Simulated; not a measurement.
Geometry relaxation of Be

System: Be (Fm-3m, 1 atom in the cell).
Method: DFT, PBE, PAW with the program's default frozen-core files, scalar-relativistic, no spin polarisation.

The structure was built on a prototype by a generator; it need not be a known phase. It belongs to a series of runs on one base structure; here: cell relaxed at zero pressure.

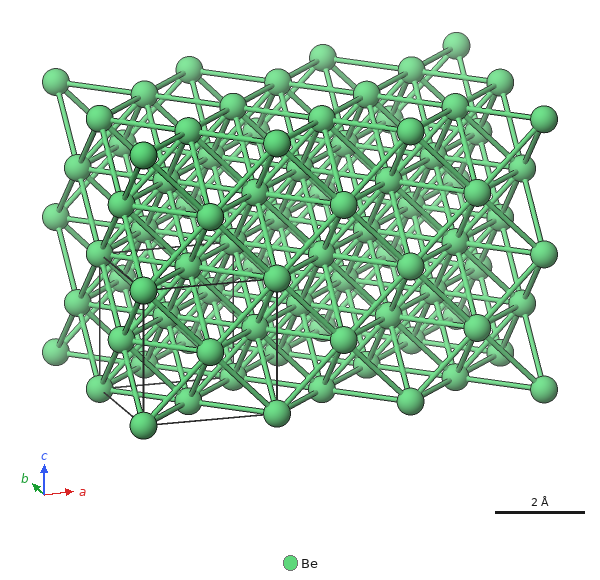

*The structure as given in the input (ball-and-stick view of the cell 4 times as large as that of the calculation, set on its symmetry axes, repeated 3 × 2 × 2, seen slightly off an axis). An atom can appear more than once, as a periodic image.*

Near neighbours in the periodic cell (some may lie outside the picture): Be has 12 Be at 2.24 Å.

Input
```yaml
crystal:
  lattice:
    - [0.0, 1.5814258346, 1.5814258346]
    - [1.5814258346, 0.0, 1.5814258346]
    - [1.5814258346, 1.5814258346, 0.0]
  atoms:
    - { symbol: Be, position: [0.0, 0.0, 0.0] }
kpoints:
  mp_grid: { grid: [21, 21, 21] }
scf:
  occupations: { method: fermi_dirac, width: 0.08 }
hamiltonian:
  xc: pbe
  pseudopotentials: { kind: paw }
output:
  forces: true
  stress: true
relax:
  f_tol: 0.005
  max_steps: 40
  cell: {}
```

Run on 1 thread of Arm Neoverse V2, 112 GiB of memory available, shared host.

Command:
```bash
dft run input.yaml --threads 1 --pin off --max-ram 3584MiB --backend cpu --events-out ev --progress --plain --runs-dir out
```

The program's output
```
Engine: dft, aarch64-unknown-linux-gnu
Pseudopotentials: kind: paw
Pseudopotential: Be, paw, valence charge 2, recommended cutoff 420 eV (normal), Be.paw
Functional definition: PBE
  parameter kappa = 0.804
  parameter beta = 0.06672455060314922
  exchange = pbe_x(kappa = kappa, mu = beta*pi^2/3)
  correlation = pbe_c(beta = beta)
Crystal: 1 atoms, lattice volume = 7.910 Å³
Basis set: ecut = 420 eV, 169 PW (Γ), exchange–correlation on 30×30×30 points (8 copies of the dense FFT grid, shifted against one another)
Bands: 5, of which v1, the nominal top of the filled ones, is band 1 counted from 1 (0 counted from 0)
Symmetry: 48 space group operations
Space group: Fm-3m (ITA 225), of the structure as read, at distance tolerance 2.0e-5 Å
k-points: 286 of 9261
Non-local potential: Be, projectors of the file, l = 0: 2, l = 1: 2, l = 2: 1
PAW form: soft (Blöchl's): semilocal exchange-correlation on the pseudo side does not see the compensation charge
PAW one-centre angular grid: Be, 110 points (default); XC on 64 Gauss nodes
Initial density: superposition of atomic densities (neutral atoms: chi_scale 0, normalization atom), corrected by the library's trained network
Initial wavefunctions: pseudopotential atomic-orbital guess
Functional: x = pbe(κ = 0.804, μ = 0.2195149727645171), c = pbe(β = 0.06672455060314922)
SCF iter   1: F=—  HF=-92.683420 eV  |F-HF|=—  |Δ(HF+E_count)|=         —  Δρ=1.29e-3  dr2=5.81e-5  ethr=1.77e-3  ⟨swp⟩=4.8  Hψ=13313  notcnv=0
preconditioner: auto → none  [metal: Δε(μ)=0.166 eV  Ē_g=18.553 eV  σ=0.080 eV  W_gap=0.46  n_scr=0 (ndim 8)  ℏωp=18.7 eV  f_vac=0.000  D(μ)=0.11/eV (n_scr^D=0)]
SCF iter   2: F=—  HF=-92.683442 eV  |F-HF|=—  |Δ(HF+E_count)|=   2.22e-5  Δρ=6.61e-4  dr2=1.54e-5  ethr=2.91e-6  ⟨swp⟩=1.4  Hψ=3842  notcnv=0
iter 3 did not close the SCF: its close was put off for the readings that it lacked (scf_convergence_deferred on its scf_iter line)
SCF iter   3: F=-92.683427 eV  HF=-92.683428 eV  |F-HF|=3.03e-9  |Δ(HF+E_count)|=   1.45e-5  Δρ=6.19e-6  dr2=1.85e-9  ethr=7.68e-7  ⟨swp⟩=1.0  Hψ=1446  notcnv=0
iter 4 did not close the SCF: its close was put off for the readings that it lacked (scf_convergence_deferred on its scf_iter line)
SCF iter   4: F=-92.683427 eV  HF=-92.683427 eV  |F-HF|=1.66e-11  |Δ(HF+E_count)|=   1.64e-8  Δρ=1.01e-6  dr2=2.34e-11  ethr=9.25e-11  ⟨swp⟩=2.0  Hψ=1755  notcnv=0
iter 5 did not close the SCF: its close was put off for the readings that it lacked (scf_convergence_deferred on its scf_iter line)
SCF iter   5: F=-92.683427 eV  HF=-92.683427 eV  |F-HF|=4.55e-13  |Δ(HF+E_count)|=  1.83e-11  Δρ=1.22e-7  dr2=2.52e-13  ethr=1.17e-12  ⟨swp⟩=2.0  Hψ=1736  notcnv=0
SCF iter   6: F=-92.683427 eV  HF=-92.683427 eV  |F-HF|=0.00e0  |Δ(HF+E_count)|=  4.12e-13  Δρ=1.50e-8  dr2=4.85e-15  ethr=1.00e-12  ⟨swp⟩=1.0  Hψ=3448  notcnv=0
SCF 1 converged in 6 iterations: F = -92.683427 eV  dr2 = 4.85e-15
  greatest PAW one-centre occupation: 0.351 electrons in one spin orbital (limit 2), on the Be atom at site 0 (counted from 0), in its partial waves of l = 0
relax step   1: F+E_penalty+E_count = -92.68342749 eV  Δ(F+E_penalty+E_count) = +0.000e0 eV  max|allowed force component| = 0.000e0 eV/Å  Δτ_max = 0.0000 Å  P = -0.537 GPa  Ω = 7.910 Å³  (6 SCF iters, dr2 threshold 1.00e-7 eV, accepted)
Crystal: 1 atoms, lattice volume = 7.891 Å³
Initial density: handed on by an earlier stage of this run
Initial wavefunctions: those handed on with the density
iter 1 solved again at ethr=2.61e-9 eV; its pass at ethr=3.10e-3 eV (dr2=5.23e-8 eV) is discarded
SCF iter   1: F=—  HF=-92.683460 eV  |F-HF|=—  |Δ(HF+E_count)|=         —  Δρ=4.85e-5  dr2=5.25e-8  ethr=2.61e-9  ⟨swp⟩=2.6  Hψ=14368  notcnv=0
preconditioner: auto → none  [metal: Δε(μ)=0.167 eV  Ē_g=18.584 eV  σ=0.080 eV  W_gap=0.46  n_scr=0 (ndim 8)  ℏωp=18.7 eV  f_vac=0.000  D(μ)=0.11/eV (n_scr^D=0)]
SCF iter   2: F=-92.683480 eV  HF=-92.683480 eV  |F-HF|=6.23e-8  |Δ(HF+E_count)|=   2.05e-5  Δρ=2.42e-5  dr2=1.25e-8  ethr=2.61e-9  ⟨swp⟩=1.7  Hψ=3910  notcnv=0
SCF 2 converged in 2 iterations: F = -92.683480 eV  dr2 = 1.25e-8
relax step   2: F+E_penalty+E_count = -92.68348002 eV  Δ(F+E_penalty+E_count) = -5.254e-5 eV  max|allowed force component| = 0.000e0 eV/Å  Δτ_max = 0.0000 Å  P = -0.260 GPa  Ω = 7.891 Å³  energy of the carried Pulay correction = +5.970e-6 eV  (2 SCF iters, dr2 threshold 1.00e-7 eV, accepted)
Crystal: 1 atoms, lattice volume = 7.874 Å³
iter 1 solved again at ethr=5.28e-9 eV; its pass at ethr=3.10e-3 eV (dr2=1.06e-7 eV) is discarded
SCF iter   1: F=—  HF=-92.683479 eV  |F-HF|=—  |Δ(HF+E_count)|=         —  Δρ=6.97e-5  dr2=1.06e-7  ethr=5.28e-9  ⟨swp⟩=2.1  Hψ=14224  notcnv=0
preconditioner: auto → none  [metal: Δε(μ)=0.167 eV  Ē_g=18.613 eV  σ=0.080 eV  W_gap=0.46  n_scr=0 (ndim 8)  ℏωp=18.7 eV  f_vac=0.000  D(μ)=0.11/eV (n_scr^D=0)]
SCF iter   2: F=-92.683499 eV  HF=-92.683500 eV  |F-HF|=1.26e-7  |Δ(HF+E_count)|=   2.07e-5  Δρ=3.49e-5  dr2=2.56e-8  ethr=5.00e-9  ⟨swp⟩=1.8  Hψ=3948  notcnv=0
SCF 3 converged in 2 iterations: F = -92.683499 eV  dr2 = 2.56e-8
  greatest PAW one-centre occupation: 0.352 electrons in one spin orbital (limit 2), on the Be atom at site 0 (counted from 0), in its partial waves of l = 0
relax step   3: F+E_penalty+E_count = -92.68349942 eV  Δ(F+E_penalty+E_count) = -1.940e-5 eV  max|allowed force component| = 0.000e0 eV/Å  Δτ_max = 0.0000 Å  P = +0.003 GPa  Ω = 7.874 Å³  energy of the carried Pulay correction = +1.156e-5 eV  (2 SCF iters, dr2 threshold 1.00e-7 eV, accepted)
Initial wavefunctions: pseudopotential atomic-orbital guess (no wavefunctions were taken with the density)
iter 1 solved again at ethr=2.37e-9 eV; its pass at ethr=3.10e-3 eV (dr2=4.74e-8 eV) is discarded
SCF iter   1: F=—  HF=-92.683468 eV  |F-HF|=—  |Δ(HF+E_count)|=         —  Δρ=3.64e-5  dr2=2.68e-8  ethr=2.37e-9  ⟨swp⟩=3.2  Hψ=17744  notcnv=0
preconditioner: auto → none  [metal: Δε(μ)=0.167 eV  Ē_g=18.614 eV  σ=0.080 eV  W_gap=0.46  n_scr=0 (ndim 8)  ℏωp=18.7 eV  f_vac=0.000  D(μ)=0.11/eV (n_scr^D=0)]
SCF iter   2: F=—  HF=-92.683489 eV  |F-HF|=—  |Δ(HF+E_count)|=   2.10e-5  Δρ=1.84e-5  dr2=6.67e-9  ethr=1.34e-9  ⟨swp⟩=2.0  Hψ=1718  notcnv=0
SCF iter   3: F=-92.683489 eV  HF=-92.683489 eV  |F-HF|=4.59e-12  |Δ(HF+E_count)|=   2.71e-8  Δρ=4.36e-7  dr2=4.00e-12  ethr=1.00e-12  ⟨swp⟩=3.4  Hψ=4467  notcnv=0
SCF 4 converged in 3 iterations: F = -92.683489 eV  dr2 = 4.00e-12
relax step   4: F+E_penalty+E_count = -92.68348895 eV  Δ(F+E_penalty+E_count) = +1.048e-5 eV  max|allowed force component| = 0.000e0 eV/Å  Δτ_max = 0.0000 Å  P = +0.004 GPa  Ω = 7.874 Å³  stress off target by 3.89e-3 GPa  SCF on the basis re-selected at this cell (its energy is not comparable with the rows above)  (3 SCF iters)
```

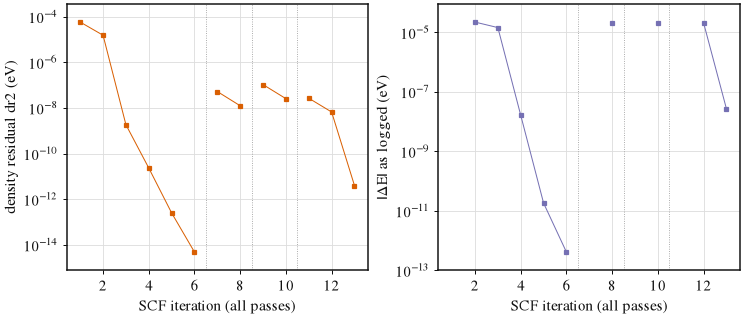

*Convergence of the self-consistent field: density residual dr2 and size of the energy change against the SCF iteration. The dotted lines part the SCF passes of the relaxation: geometry steps, rejected trials and re-solves on a re-selected basis.*

The passes take 6, 2, 2 and 3 iterations.

```
basis re-selected at this cell: Δ(F+E_penalty+E_count) = +1.048e-5 eV, ΔP = +0.001 GPa vs the last step (what re-selecting the basis moved, of the pressure what is left beyond the Pulay correction that the steps carried, after the strain that the cell walked since its last selection, with what the two solves' SCF thresholds leave and, on support functions, any second-order correction that the steps lacked; it is no measure of the basis error at this ecutwfc). This SCF's stress stands 3.89e-3 GPa from its target on what of the cell is left free (relax.cell.stress_tol is 5.00e-2 GPa) and its largest allowed force component is 0.00e0 eV/Å (relax.f_tol is 5.00e-3 eV/Å): within both
SCF converged after 3 iterations
Free energy (F): -92.683489 eV
Harris-Foulkes:  -92.683489 eV  (|F-HF|=4.59e-12)
Internal energy: -92.681075 eV  (E = F + TS)
E sigma→0 (E₀):  -92.682282 eV
Entropy (-TS):   -0.002414 eV (-2.414 meV/atom)
Fermi energy:    8.651676 eV
--- Per-component energies (eV) ---
  E_band       = 6.270141
  E_kinetic    = 21.249597
  E_local      = 2.892388  (includes V_loc(G=0)·N_el)
  E_nonlocal   = 4.333688
  E_hartree    = 0.022276
  E_xc         = -19.807508
  E_vxc        = -20.837883  (∫ρ·V_xc dr)
  E_paw        = -59.560137  (= ΣΔE_a)
  E_vpaw       = -1.412202  (= ΣTr[D̂ρ^β])
  E_aug_tail   = -0.000001  (compensation charges beyond the density's cutoff)
  E_ewald      = -41.811378
  E_smearing   = -0.002414  (= −TS)
  E_closure    = 0.000000  (closes the sum)
  Σ components = -92.683489   (vs F -92.683489, Δ=0.00e0)
--- Forces (eV/Å), atoms counted from 1 ---
  atom   1  Be     0.00000000     0.00000000     0.00000000
  max |Σ_I F_I| component: 1.44e-32 eV/Å
--- Stress (GPa, compression-positive) ---
        0.003892       0.000000       0.000000
        0.000000       0.003892       0.000000
        0.000000       0.000000       0.003892
  P = ⅓ Tr σ = 0.0039 GPa (0.039 kbar)
--- Relaxed structure (3 steps of the walk, 3 accepted, 1 SCFs on fresh bases) ---
  F+E_penalty+E_count = -92.68348895 eV   max|allowed force component| = 0.000e0 eV/Å   (the final SCF, on the basis selected at the relaxed cell)
  cell:  # Å, volume = 7.8737 Å³
    - [-6.751367943586657e-34, 1.5790053141683804, 1.5790053141683804]
    - [1.5790053141683804, 2.165533113980626e-33, 1.5790053141683804]
    - [1.5790053141683804, 1.5790053141683804, 4.713219130428423e-34]
  atoms:
    - { symbol: Be, position: [0.0, 0.0, 0.0] }
```

Trajectory as extended XYZ (Å, eV, eV/Å), 4 frames, from step=1 to step=4
```
1
Lattice="0.0000 1.5814 1.5814 1.5814 0.0000 1.5814 1.5814 1.5814 0.0000" Properties=species:S:1:pos:R:3:forces:R:3 step=1 energy=-92.68343 pressure_GPa=-0.54
Be    0.0000    0.0000    0.0000    0.0000   0.0000   0.0000
1
Lattice="0.0000 1.5802 1.5802 1.5802 0.0000 1.5802 1.5802 1.5802 0.0000" Properties=species:S:1:pos:R:3:forces:R:3 step=2 energy=-92.68348 pressure_GPa=-0.26
Be    0.0000    0.0000    0.0000    0.0000   0.0000   0.0000
1
Lattice="0.0000 1.5790 1.5790 1.5790 0.0000 1.5790 1.5790 1.5790 0.0000" Properties=species:S:1:pos:R:3:forces:R:3 step=3 energy=-92.68350 pressure_GPa=0.00
Be    0.0000    0.0000    0.0000    0.0000   0.0000   0.0000
1
Lattice="0.0000 1.5790 1.5790 1.5790 0.0000 1.5790 1.5790 1.5790 0.0000" Properties=species:S:1:pos:R:3:forces:R:3 step=4 energy=-92.68349 pressure_GPa=0.00
Be    0.0000    0.0000    0.0000    0.0000   0.0000   0.0000
```

Key numbers

| quantity | value |
| --- | --- |
| outcome | converged |
| space group (tolerance 0.01 Å) | Fm-3m (225) |
| electrons treated | 2 |
| free energy | −92.6835 eV |
| Fermi energy | 8.652 eV |
| pressure | 0.00 GPa |
| final volume | 7.87 Å³ |
| largest force (length of the vector) at the end | under 0.001 eV/Å |
| final cell | a = 2.233 Å, b = 2.233 Å, c = 2.233 Å, α = 60.00°, β = 60.00°, γ = 60.00° |
| wall time | 3.2 s |
| peak memory | 0.27 GiB |
